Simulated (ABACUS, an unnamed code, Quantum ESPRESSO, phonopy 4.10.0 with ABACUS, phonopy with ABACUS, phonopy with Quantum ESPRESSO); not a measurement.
# KMgBr3 (Pm-3m): zone-centre modes from displaced atoms

Aim: the zone-centre modes of KMgBr3 (Pm-3m) from the forces on displaced atoms, in more than one program.

Program: ABACUS 3.10.1. Level of theory: DFT PBE, scalar-relativistic, plane waves, PseudoDojo norm-conserving pseudopotentials (first level). Results are calculated unless marked as measured.

The structure was built from a prototype and need not be the compound's stable phase.

## (1) Starting point

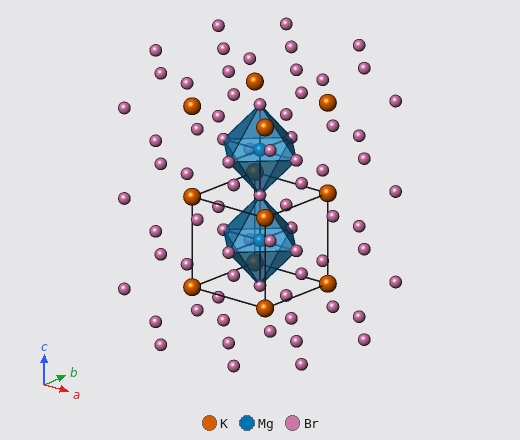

Start, viewed from a free direction; potassium orange, magnesium blue, bromine pink. 1×1×2 cells are drawn. Some periodic images of atoms are drawn too.

## (2) A probe with smearing

A cheap run with smearing and empty bands tells whether the crystal has a gap, which sets the smearing width and the k meshes later on.

This step: DFT PBE, scalar-relativistic, plane waves, PAW; PAW set soft_1 (unnamed code).

input.yaml

```yaml
crystal:
  lattice:
    - [5.1992, 0.0, 0.0]
    - [0.0, 5.1992, 0.0]
    - [0.0, 0.0, 5.1992]
  atoms:
    - { symbol: K, position: [0.0, 0.0, 0.0] }
    - { symbol: Mg, position: [0.5, 0.5, 0.5] }
    - { symbol: Br, position: [0.5, 0.5, 0.0] }
    - { symbol: Br, position: [0.5, 0.0, 0.5] }
    - { symbol: Br, position: [0.0, 0.5, 0.5] }
kpoints:
  mp_grid: { grid: [4, 4, 4] }
hamiltonian:
  xc: pbe
  pseudopotentials: { kind: paw, paw: { folder: soft_1 } }
scf:
  occupations: { method: gaussian, width: 0.1 }
output:
  forces: true
  stress: true
  eigenvalues: true
```

The run is started by

```bash
$ dft run input.yaml --threads 2 --pin off --max-ram 5120MiB --backend cpu --events-out ev --progress --plain --runs-dir out
```

Numbers of over 12 decimals in the logs are rounded to 6 here.

The log of the run:

```text
Engine: dft, x86_64-unknown-linux-gnu
Pseudopotentials: kind: paw
Pseudopotential: K, paw, valence charge 9, recommended cutoff 420 eV (normal), soft_1/K.paw
Pseudopotential: Mg, paw, valence charge 10, recommended cutoff 420 eV (normal), soft_1/Mg.paw
Pseudopotential: Br, paw, valence charge 7, recommended cutoff 420 eV (normal), soft_1/Br.paw
Functional definition: PBE
  parameter kappa = 0.804
  parameter beta = 0.066725
  exchange = pbe_x(kappa = kappa, mu = beta*pi^2/3)
  correlation = pbe_c(beta = beta)
Crystal: 5 atoms, lattice volume = 140.543 Å³
Basis set: ecut = 420 eV, 2777 PW (Γ), exchange–correlation on 72×72×72 points (8 copies of the dense FFT grid, shifted against one another)
Bands: 25, of which v1, the nominal top of the filled ones, is band 20 counted from 1 (19 counted from 0)
Symmetry: 48 space group operations
Space group: Pm-3m (ITA 221), of the structure as read, at distance tolerance 5.2e-5 Å
[...]
Σ components = -11818.845373   (vs F -11818.845373, Δ=0.00e0)
--- Forces (eV/Å), atoms counted from 1 ---
  atom   1  K     -0.00000000     0.00000000     0.00000000
  atom   2  Mg     0.00000000    -0.00000000    -0.00000000
  atom   3  Br     0.00000000    -0.00000000     0.00000000
  atom   4  Br     0.00000000     0.00000000    -0.00000000
  atom   5  Br     0.00000000    -0.00000000     0.00000000
  max |Σ_I F_I| component: 5.18e-29 eV/Å
--- Stress (GPa, compression-positive) ---
        2.847833       0.000000      -0.000000
        0.000000       2.847833      -0.000000
        0.000000       0.000000       2.847833
  P = ⅓ Tr σ = 2.8478 GPa (28.478 kbar)
--- Band table (eV; the first three rows and the last of 10) ---
  k-point 0: bands = [... 16 lower, 2.3197, 2.7029, 2.7029, 2.7029, 6.2175, 7.5715, 9.2632, 9.2632]
  k-point 1: bands = [... 16 lower, 2.1182, 2.1716, 2.5797, 2.5797, 7.1878, 8.3548, 9.6404, 9.9241]
  k-point 2: bands = [... 16 lower, 1.8408, 2.0353, 2.5191, 2.5191, 8.5500, 9.6043, 9.6682, 10.6316]
  k-point 9: bands = [... 16 lower, 2.0597, 3.2170, 3.2170, 3.2170, 8.5296, 8.9945, 8.9945, 8.9945]
[key lines of the parts left out:]
SCF converged after 8 iterations
Free energy (F): -11818.845373 eV
Fermi energy:    4.719146 eV
```

The job ended after 2.3 s (2 threads of Intel Xeon Platinum 8375C at 2.90GHz (Ice Lake), shared host; peak memory 0.42 GiB).

Worked out from the results:

```
pressure          : 2.848 GPa
gap on the k-mesh : 3.000 eV
volume per atom   : 28.11 Å³
```

A gap of 3.0 eV opens on this mesh, so the crystal is taken as an insulator; the start stands at 2.8 GPa.

## (3) Relaxing the cell, ABACUS PBE

A level has its own equilibrium cell, which is sought here. Plane waves with PseudoDojo NC potentials: the basis doesn't move with the atoms and converges with the cutoff.

This step: DFT PBE, scalar-relativistic, plane waves, PseudoDojo norm-conserving pseudopotentials (ABACUS 3.10.1).

relax.py

```python
import os
import numpy as np
from ase.io import read, write
import re
import subprocess
from ase.calculators.calculator import Calculator, all_changes
from ase.data import atomic_masses, atomic_numbers
from ase.units import Bohr, GPa
from ase.constraints import FixSymmetry
from ase.optimize import BFGS
from ase.filters import FrechetCellFilter

INPUT = """INPUT_PARAMETERS
calculation scf
basis_type pw
dft_functional pbe
ecutwfc 88.0
pseudo_dir ../pseudo
smearing_method gauss
smearing_sigma 0.002
scf_thr 1e-10
scf_nmax 200
mixing_type broyden
mixing_beta 0.5
symmetry 1
cal_force 1
cal_stress 1
"""
KPT = "K_POINTS\n0\nGamma\n4 4 4 0 0 0\n"


class Abacus(Calculator):
    implemented_properties = ['energy', 'free_energy', 'forces', 'stress']

    def calculate(self, atoms=None, properties=None, system_changes=all_changes):
        super().calculate(atoms, properties, system_changes)
        a, d = self.atoms, self.directory
        elements = list(dict.fromkeys(a.symbols))
        stru = 'ATOMIC_SPECIES\n' + ''.join(f'{e} {atomic_masses[atomic_numbers[e]]:.4f} {e}.upf\n' for e in elements)
        stru += f'\nLATTICE_CONSTANT\n{1 / Bohr:.10f}\n\nLATTICE_VECTORS\n' + ''.join('%.10f %.10f %.10f\n' % tuple(v) for v in a.cell)
        stru += '\nATOMIC_POSITIONS\nDirect\n'
        for e in elements:
            x = a.get_scaled_positions(wrap=False)[a.symbols == e]
            stru += f'\n{e}\n0.0\n{len(x)}\n' + ''.join('%.10f %.10f %.10f 1 1 1\n' % tuple(v) for v in x)
        os.makedirs(d, exist_ok=True)
        for name, text in (('INPUT', INPUT), ('KPT', KPT), ('STRU', stru)):
            open(f'{d}/{name}', 'w').write(text)
        subprocess.run('abacus > abacus.out', shell=True, cwd=d, check=True)
        log = open(f'{d}/OUT.ABACUS/running_scf.log').read()
        if 'convergence has not been achieved' in log:
            raise RuntimeError('SCF not converged')
        rows = lambda head, n, k: np.array([l.split()[-3:] for l in log.split(head)[-1].split('\n') if len(l.split()) == k and re.search(r'\d\.\d', l)][:n], float)
        self.results['energy'] = self.results['free_energy'] = float(re.findall(r'!FINAL_ETOT_IS\s+(\S+)', log)[-1])
        self.results['forces'] = rows('TOTAL-FORCE (eV/Angstrom)', len(a), 4)
        if 'TOTAL-STRESS' in log:
            self.results['stress'] = -rows('TOTAL-STRESS (KBAR)', 3, 3).flat[[0, 4, 8, 5, 2, 1]] * 0.1 * GPa


def calculator(label):
    return Abacus(directory=label)

atoms = read('POSCAR')
atoms.set_constraint(FixSymmetry(atoms, symprec=1e-3))
atoms.calc = calculator('relax')
opt = BFGS(FrechetCellFilter(atoms), trajectory='relax.traj')
if not opt.run(fmax=0.002, steps=80):
    raise RuntimeError('relaxation not converged')
print('cell', atoms.cell.cellpar().round(4), 'volume per atom', round(atoms.get_volume() / len(atoms), 4))
```

POSCAR

```
K  Mg Br
 1.0000000000000000
     5.1992000000000003    0.0000000000000000    0.0000000000000000
     0.0000000000000000    5.1992000000000003    0.0000000000000000
     0.0000000000000000    0.0000000000000000    5.1992000000000003
 K   Mg  Br 
   1   1   3
Direct
  0.0000000000000000  0.0000000000000000  0.0000000000000000
  0.5000000000000000  0.5000000000000000  0.5000000000000000
  0.5000000000000000  0.5000000000000000  0.0000000000000000
  0.5000000000000000  0.0000000000000000  0.5000000000000000
  0.0000000000000000  0.5000000000000000  0.5000000000000000
```

The run is started by

```bash
$ OMP_NUM_THREADS=2 python relax.py
```

The log of the run:

```text
Info: Local MPI proc number: 1,OpenMP thread number: 2,Total thread number: 2,Local thread limit: 128
Info: Local MPI proc number: 1,OpenMP thread number: 2,Total thread number: 2,Local thread limit: 128
Info: Local MPI proc number: 1,OpenMP thread number: 2,Total thread number: 2,Local thread limit: 128
Info: Local MPI proc number: 1,OpenMP thread number: 2,Total thread number: 2,Local thread limit: 128
Info: Local MPI proc number: 1,OpenMP thread number: 2,Total thread number: 2,Local thread limit: 128
      [clock times left out]
Step          Energy          fmax
BFGS:    0    -3726.135843        0.500075
BFGS:    1    -3726.146295        0.474281
BFGS:    2    -3726.245777        0.043788
BFGS:    3    -3726.246761        0.004443
BFGS:    4    -3726.246774        0.000128
cell [ 5.3612  5.3612  5.3612 90.     90.     90.    ] volume per atom 30.8181
```

Relaxation path:

| step | energy less that of the first step (eV) | volume (Å³) |
| --- | --- | --- |
| 1 | 0.0000 | 140.54 |
| 2 | -0.0105 | 141.15 |
| 3 | -0.1099 | 152.72 |
| 4 | -0.1109 | 153.95 |
| 5 | -0.1109 | 154.09 |

| conventional cell, symmetrised | before | after | change |
| --- | --- | --- | --- |
| a (Å) | 5.199 | 5.361 | +3.1 % |
| b (Å) | 5.199 | 5.361 | +3.1 % |
| c (Å) | 5.199 | 5.361 | +3.1 % |
| volume (Å³/atom) | 28.11 | 30.82 | +9.6 % |

Final coordinates:

```cif
data_structure
_symmetry_space_group_name_H-M 'P 1'
_symmetry_Int_Tables_number 1
_cell_length_a 5.3612
_cell_length_b 5.3612
_cell_length_c 5.3612
_cell_angle_alpha 90.000
_cell_angle_beta 90.000
_cell_angle_gamma 90.000
_cell_volume 154.09
loop_
_atom_site_label
_atom_site_type_symbol
_atom_site_fract_x
_atom_site_fract_y
_atom_site_fract_z
_atom_site_occupancy
K1 K 0.00000 0.00000 0.00000 1
Mg2 Mg 0.50000 0.50000 0.50000 1
Br3 Br 0.50000 0.50000 0.00000 1
Br4 Br 0.50000 0.00000 0.50000 1
Br5 Br 0.00000 0.50000 0.50000 1
```

Numbers from this step:

- volume per atom: 30.82 Å³

The cutoff is raised for this step, since the stress converges more slowly than the forces and a low one would shrink the cell.

## (4) Forces on displaced atoms, ABACUS PBE (own cell)

At the zone centre all cells move alike, so single atoms of the unit cell are moved, by 0.01 Å along the few directions that symmetry leaves unlike.

forces.py, as its differences from relax.py of step 3:

```diff
@@ -8,5 +8,3 @@
 from ase.units import Bohr, GPa
-from ase.constraints import FixSymmetry
-from ase.optimize import BFGS
-from ase.filters import FrechetCellFilter
+from glob import glob
 
@@ -16,3 +14,3 @@
 dft_functional pbe
-ecutwfc 88.0
+ecutwfc 76.0
 pseudo_dir ../pseudo
@@ -26,3 +24,3 @@
 cal_force 1
-cal_stress 1
+cal_stress 0
 """
@@ -61,8 +59,8 @@
 
-atoms = read('POSCAR')
-atoms.set_constraint(FixSymmetry(atoms, symprec=1e-3))
-atoms.calc = calculator('relax')
-opt = BFGS(FrechetCellFilter(atoms), trajectory='relax.traj')
-if not opt.run(fmax=0.002, steps=80):
-    raise RuntimeError('relaxation not converged')
-print('cell', atoms.cell.cellpar().round(4), 'volume per atom', round(atoms.get_volume() / len(atoms), 4))
+forces = []
+for name in sorted(glob('POSCAR-*')):
+    atoms = read(name, format='vasp')
+    atoms.calc = calculator(name.replace('POSCAR', 'disp'))
+    forces.append(atoms.get_forces())
+    print(name, 'energy', round(atoms.get_potential_energy(), 6), 'eV  largest force', round(float(abs(forces[-1]).max()), 5), 'eV/A', flush=True)
+np.save('forces.npy', np.array(forces))
```

POSCAR

```
K  Mg Br
 1.0000000000000000
     5.3611570999999989    0.0000000000000000    0.0000000000000000
     0.0000000000000000    5.3611570999999989    0.0000000000000000
     0.0000000000000000    0.0000000000000000    5.3611570999999989
 K   Mg  Br 
   1   1   3
Direct
  0.0000000000000000  0.0000000000000000  0.0000000000000000
  0.5000000000000000  0.5000000000000000  0.5000000000000000
  0.5000000000000000  0.5000000000000000  0.0000000000000000
  0.5000000000000000  0.0000000000000000  0.5000000000000000
  0.0000000000000000  0.5000000000000000  0.5000000000000000
```

displace.py

```python
import phonopy
from phonopy.interface.calculator import read_crystal_structure, write_supercells_with_displacements

cell, info = read_crystal_structure('POSCAR', interface_mode='vasp')
ph = phonopy.Phonopy(cell, supercell_matrix=[1, 1, 1], primitive_matrix='P')
ph.generate_displacements(distance=0.01)
write_supercells_with_displacements('vasp', ph.supercell, ph.supercells_with_displacements)
ph.save('phonopy_disp.yaml')
print(len(ph.supercells_with_displacements), 'displaced supercells of', len(ph.supercell), 'atoms')
```

The run is started by

```bash
$ python displace.py
$ OMP_NUM_THREADS=2 python forces.py
```

The log of the run:

```text
Info: Local MPI proc number: 1,OpenMP thread number: 2,Total thread number: 2,Local thread limit: 128
POSCAR-001 energy -3726.240916 eV  largest force 0.00121 eV/A
Info: Local MPI proc number: 1,OpenMP thread number: 2,Total thread number: 2,Local thread limit: 128
POSCAR-002 energy -3726.240777 eV  largest force 0.02682 eV/A
Info: Local MPI proc number: 1,OpenMP thread number: 2,Total thread number: 2,Local thread limit: 128
POSCAR-003 energy -3726.240786 eV  largest force 0.03324 eV/A
```

Numbers from this step:

| Property | Result |
| --- | --- |
| net force left over, by displaced cell | 0, 0, 0 eV/Å |

The largest force components lie between 0.0012 and 0.033 eV/Å; forces this small want a tight SCF.

## (5) From forces to phonons, ABACUS PBE (own cell)

Forces over shifts give the constants, symmetry fills in the rest, and the drift of the forces is removed so that the acoustic modes vanish at Γ.

phonons.py

```python
import numpy as np
import phonopy

ph = phonopy.load('phonopy_disp.yaml', produce_fc=False, is_nac=False)
f = np.load('forces.npy')
ph.forces = f - f.mean(axis=1, keepdims=True)
ph.produce_force_constants()
ph.symmetrize_force_constants()
ph.run_qpoints([[0, 0, 0]])
print('THz', np.round(ph.qpoints.frequencies[0], 3))
ph.set_irreps([0, 0, 0], degeneracy_tolerance=0.05)
ph.show_irreps()
```

The run is started by

```bash
$ python phonons.py
```

The log of the run:

```text
THz [-0.     0.     0.     0.882  0.882  0.882  1.311  1.311  1.311  2.887
  2.887  2.887  5.915  5.915  5.915]

-------------------------------
  Irreducible representations
-------------------------------
q-point: [0. 0. 0.]
Point group: m-3m
Point group at q-point: m-3m

Original rotation matrices:

     1         2         3         4         5         6
 --------  --------  --------  --------  --------  --------
  1  0  0  -1  0  0   0 -1  0   0  1  0  -1  0  0   1  0  0
  0  1  0   0 -1  0   1  0  0  -1  0  0   0 -1  0   0  1  0
  0  0  1   0  0 -1   0  0  1   0  0 -1   0  0  1   0  0 -1

     7         8         9        10        11        12
 --------  --------  --------  --------  --------  --------
  0  1  0   0 -1  0   1  0  0  -1  0  0   0 -1  0   0  1  0
 -1  0  0   1  0  0   0 -1  0   0  1  0  -1  0  0   1  0  0
  0  0  1   0  0 -1   0  0 -1   0  0  1   0  0 -1   0  0  1

    13        14        15        16        17        18
 --------  --------  --------  --------  --------  --------
 -1  0  0   1  0  0   0  1  0   0 -1  0   0  0  1   0  0 -1
  0  1  0   0 -1  0   1  0  0  -1  0  0   1  0  0  -1  0  0
  0  0 -1   0  0  1   0  0 -1   0  0  1   0  1  0   0 -1  0

    19        20        21        22        23        24
 --------  --------  --------  --------  --------  --------
  0  0  1   0  0 -1   0  0  1   0  0 -1   0  0  1   0  0 -1
  0 -1  0   0  1  0  -1  0  0   1  0  0   0  1  0   0 -1  0
  1  0  0  -1  0  0   0 -1  0   0  1  0  -1  0  0   1  0  0

    25        26        27        28        29        30
 --------  --------  --------  --------  --------  --------
  0  0 -1   0  0  1   0  0 -1   0  0  1   0  0 -1   0  0  1
  1  0  0  -1  0  0   0 -1  0   0  1  0  -1  0  0   1  0  0
  0 -1  0   0  1  0  -1  0  0   1  0  0   0  1  0   0 -1  0

    31        32        33        34        35        36
 --------  --------  --------  --------  --------  --------
  0  0 -1   0  0  1   0  1  0   0 -1  0   1  0  0  -1  0  0
[...]
37        38        39        40        41        42
 --------  --------  --------  --------  --------  --------
[...]
43        44        45        46        47        48
 --------  --------  --------  --------  --------  --------
[...]
Transformation matrix:

 1.000  0.000  0.000
 0.000  1.000  0.000
 0.000  0.000  1.000

Rotation matrices after transformation matrix:

     E         i        C4        S4       C4^2       sgh
 --------  --------  --------  --------  --------  --------
[...]
C4        S4       C4^2       sgh       C2        sgd
 --------  --------  --------  --------  --------  --------
[...]
C4^2       sgh       C2        sgd       C3        S6
 --------  --------  --------  --------  --------  --------
[...]
C2        sgd       C3        S6        C4        S4
 --------  --------  --------  --------  --------  --------
[...]
C3        S6        C2        sgd       C3        S6
 --------  --------  --------  --------  --------  --------
[...]
C4        S4        C3        S6        C4        S4
 --------  --------  --------  --------  --------  --------
[...]
0  1  0   0 -1  0   0  0  1   0  0 -1   0  0  1   0  0 -1
  1  0  0  -1  0  0   1  0  0  -1  0  0   0 -1  0   0  1  0

    C3        S6        C2        sgd       C3        S6
 --------  --------  --------  --------  --------  --------
  0 -1  0   0  1  0  -1  0  0   1  0  0   0 -1  0   0  1  0
  0  0  1   0  0 -1   0  0  1   0  0 -1   0  0 -1   0  0  1
 -1  0  0   1  0  0   0  1  0   0 -1  0   1  0  0  -1  0  0

    C2        sgd       C3        S6        C4        S4
 --------  --------  --------  --------  --------  --------
 -1  0  0   1  0  0   0  1  0   0 -1  0   1  0  0  -1  0  0
  0  0 -1   0  0  1   0  0 -1   0  0  1   0  0 -1   0  0  1
  0 -1  0   0  1  0  -1  0  0   1  0  0   0  1  0   0 -1  0

Character table:

  1 (  -0.000): T1u
    ( 3,   0.0) ( 3, 180.0) ( 1,   0.0) ( 1, 180.0) ( 1, 180.0) ( 1,   0.0)
    ( 1,   0.0) ( 1, 180.0) ( 1, 180.0) ( 1,   0.0) ( 1, 180.0) ( 1,   0.0)
    ( 1, 180.0) ( 1,   0.0) ( 1, 180.0) ( 1,   0.0) ( 0,   0.0) ( 0,   0.0)
    ( 1, 180.0) ( 1,   0.0) ( 0,   0.0) ( 0,   0.0) ( 1,   0.0) ( 1, 180.0)
    ( 0,   0.0) ( 0,   0.0) ( 1, 180.0) ( 1,   0.0) ( 0,   0.0) ( 0,   0.0)
    ( 1,   0.0) ( 1, 180.0) ( 0,   0.0) ( 0,   0.0) ( 1,   0.0) ( 1, 180.0)
    ( 0,   0.0) ( 0,   0.0) ( 1, 180.0) ( 1,   0.0) ( 0,   0.0) ( 0,   0.0)
    ( 1, 180.0) ( 1,   0.0) ( 0,   0.0) ( 0,   0.0) ( 1,   0.0) ( 1, 180.0)

  4 (   0.882): T1u
    ( 3,   0.0) ( 3, 180.0) ( 1,   0.0) ( 1, 180.0) ( 1, 180.0) ( 1,   0.0)
    ( 1,   0.0) ( 1, 180.0) ( 1, 180.0) ( 1,   0.0) ( 1, 180.0) ( 1,   0.0)
    ( 1, 180.0) ( 1,   0.0) ( 1, 180.0) ( 1,   0.0) ( 0,   0.0) ( 0,   0.0)
    ( 1, 180.0) ( 1,   0.0) ( 0,   0.0) ( 0,   0.0) ( 1,   0.0) ( 1, 180.0)
    ( 0,   0.0) ( 0,   0.0) ( 1, 180.0) ( 1,   0.0) ( 0,   0.0) ( 0,   0.0)
    ( 1,   0.0) ( 1, 180.0) ( 0,   0.0) ( 0,   0.0) ( 1,   0.0) ( 1, 180.0)
    ( 0,   0.0) ( 0,   0.0) ( 1, 180.0) ( 1,   0.0) ( 0,   0.0) ( 0,   0.0)
    ( 1, 180.0) ( 1,   0.0) ( 0,   0.0) ( 0,   0.0) ( 1,   0.0) ( 1, 180.0)

  7 (   1.311): T2u
[...]
10 (   2.887): T1u
[...]
13 (   5.915): T1u
    ( 3,   0.0) ( 3, 180.0) ( 1,   0.0) ( 1, 180.0) ( 1, 180.0) ( 1,   0.0)
    ( 1,   0.0) ( 1, 180.0) ( 1, 180.0) ( 1,   0.0) ( 1, 180.0) ( 1,   0.0)
    ( 1, 180.0) ( 1,   0.0) ( 1, 180.0) ( 1,   0.0) ( 0,   0.0) ( 0,   0.0)
    ( 1, 180.0) ( 1,   0.0) ( 0,   0.0) ( 0,   0.0) ( 1,   0.0) ( 1, 180.0)
    ( 0,   0.0) ( 0,   0.0) ( 1, 180.0) ( 1,   0.0) ( 0,   0.0) ( 0,   0.0)
    ( 1,   0.0) ( 1, 180.0) ( 0,   0.0) ( 0,   0.0) ( 1,   0.0) ( 1, 180.0)
    ( 0,   0.0) ( 0,   0.0) ( 1, 180.0) ( 1,   0.0) ( 0,   0.0) ( 0,   0.0)
    ( 1, 180.0) ( 1,   0.0) ( 0,   0.0) ( 0,   0.0) ( 1,   0.0) ( 1, 180.0)
```

Worked out from the results:

- highest optical zone-centre mode (no LO-TO term): 197.3 cm⁻¹
- lowest optical zone-centre mode: 29.43 cm⁻¹

No LO-TO term; unit eigenvectors of the mass-weighted matrix. Modes at Γ, with each element's share of the kinetic energy:

| mode | frequency (cm⁻¹) | symmetry | K % | Mg % | Br % |
| --- | --- | --- | --- | --- | --- |
| 1 | 0.0 | T1u | 13 | 8 | 79 |
| 2 | 0.0 | T1u | 13 | 8 | 79 |
| 3 | 0.0 | T1u | 13 | 8 | 79 |
| 4 | 29.4 | T1u | 84 | 0 | 16 |
| 5 | 29.4 | T1u | 84 | 0 | 16 |
| 6 | 29.4 | T1u | 84 | 0 | 16 |
| 7 | 43.7 | T2u | 0 | 0 | 100 |
| 8 | 43.7 | T2u | 0 | 0 | 100 |
| 9 | 43.7 | T2u | 0 | 0 | 100 |
| 10 | 96.3 | T1u | 3 | 25 | 72 |
| 11 | 96.3 | T1u | 3 | 25 | 72 |
| 12 | 96.3 | T1u | 3 | 25 | 72 |
| 13 | 197.3 | T1u | 0 | 67 | 33 |
| 14 | 197.3 | T1u | 0 | 67 | 33 |
| 15 | 197.3 | T1u | 0 | 67 | 33 |

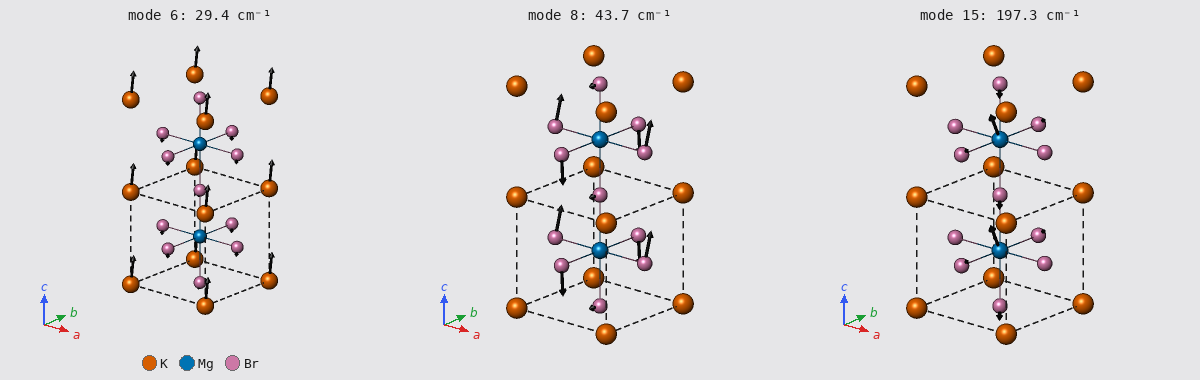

Displacement patterns of modes 6, 8 and 15 at Γ; arrows are exaggerated. 1×1×2 cells are drawn. Some periodic images of atoms are drawn too.

The lowest optical mode at Γ lies at 29 cm⁻¹.

(Part 1 of 2 ends here.)

[Host names and launcher messages were left out of these logs when they were recorded.]

[Logs are printed without paths, hosts, clocks, repeated set-up lines and the standing remarks that a program may print on its own settings, such as how far it seeks lower states.]

[Hosts, paths, dates, database ids (printed as entryN), source tags and the programs' standing remarks are cut or masked in the printed files.]

[This study's Quantum ESPRESSO runs used version 7.5.]
